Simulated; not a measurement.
# AlIn2As3: one candidate of a structure search

The task: take a trial cell of AlIn2As3 to zero force and stress.

Program: an electronic-structure code. Level of theory: DFT PBE, scalar-relativistic, plane waves, PAW. These are calculated values, not measurements.

## 1. The starting structure

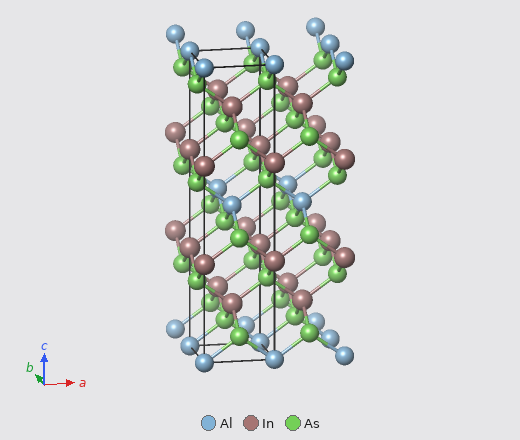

Start, viewed slightly off an axis; aluminium light blue, indium brown, arsenic green. 2×2×1 cells are drawn. Atoms on the faces are drawn again on the opposite ones. The cell drawn here is the conventional one.

Coordinates:

```cif
data_structure
_symmetry_space_group_name_H-M 'P 1'
_symmetry_Int_Tables_number 1
_cell_length_a 8.9984
_cell_length_b 8.9984
_cell_length_c 8.9984
_cell_angle_alpha 154.158
_cell_angle_beta 154.158
_cell_angle_gamma 36.870
_cell_volume 138.25
loop_
_atom_site_label
_atom_site_type_symbol
_atom_site_fract_x
_atom_site_fract_y
_atom_site_fract_z
_atom_site_occupancy
Al1 Al 0.00000 0.00000 0.00000 1
In1 In 0.66667 0.66667 0.00000 1
In2 In 0.33333 0.33333 0.00000 1
As1 As 0.41667 0.91667 0.50000 1
As2 As 0.08333 0.58333 0.50000 1
As3 As 0.75000 0.25000 0.50000 1
```

The start is an ordering of an alloy on its end members' structure types: elements ordered on the sites of the AlAs type, Al/In on Al (I-4m2, No. 119).

## 2. The guess as it stands, on a coarse mesh

input.yaml

```yaml
crystal:
  lattice:
    - [-2.01210976, 2.01210976, 8.53665872]
    - [2.01210976, -2.01210976, 8.53665872]
    - [2.01210976, 2.01210976, -8.53665872]
  atoms:
    - { symbol: Al, position: [0.0, 0.0, 0.0] }
    - { symbol: In, position: [0.66666667, 0.66666667, 0.0] }
    - { symbol: In, position: [0.33333333, 0.33333333, 0.0] }
    - { symbol: As, position: [0.41666667, 0.91666667, 0.5] }
    - { symbol: As, position: [0.08333333, 0.58333333, 0.5] }
    - { symbol: As, position: [0.75, 0.25, 0.5] }
basis:
  ecutwfc: 420
kpoints:
  mp_grid: { grid: [6, 6, 6] }
hamiltonian:
  xc: pbe
scf:
  occupations: { method: gaussian, width: 0.1 }
  lower_state_search: "off"
output:
  forces: true
  stress: true
  eigenvalues: true
```

Started as:

```
dft run input.yaml --threads 1 --pin off --max-ram 2560MiB --backend cpu --events-out ev --progress --plain --runs-dir out
```

The log of the run (excerpt; [...] marks lines left out):

```text
[...]
SCF converged after 7 iterations
Free energy (F): -26302.140650 eV
[...]
E sigma→0 (E₀):  -26302.140650 eV
Fermi energy:    9.671736 eV
[...]
--- Forces (eV/Å), atoms counted from 1 ---
  atom   1  Al     0.00000000    -0.00000000     0.00000000
  atom   2  In     0.00000000     0.00000000    -0.08571765
  atom   3  In     0.00000000    -0.00000000     0.08571765
  atom   4  As    -0.00000000     0.00000000     1.94155875
  atom   5  As    -0.00000000    -0.00000000    -1.94155875
  atom   6  As    -0.00000000     0.00000000    -0.00000000
[...]
--- Stress (GPa, compression-positive) ---
       15.031568       0.000000       0.000000
        0.000000      15.031568       0.000000
        0.000000       0.000000      14.816733
  P = ⅓ Tr σ = 14.9600 GPa (149.600 kbar)
--- Band table (eV; the first three rows and the last of 30) ---
[...]
```

Wall time 9 s (1 thread of Intel Xeon 6975P-C (Granite Rapids), shared host); peak memory 0.48 GiB.

The probe gives pressure 15.0 GPa, largest force 1.94 eV/Å, gap on this mesh 1.12 eV. A cheap, loose relaxation comes first.

(Continued in part 2 of 3.)
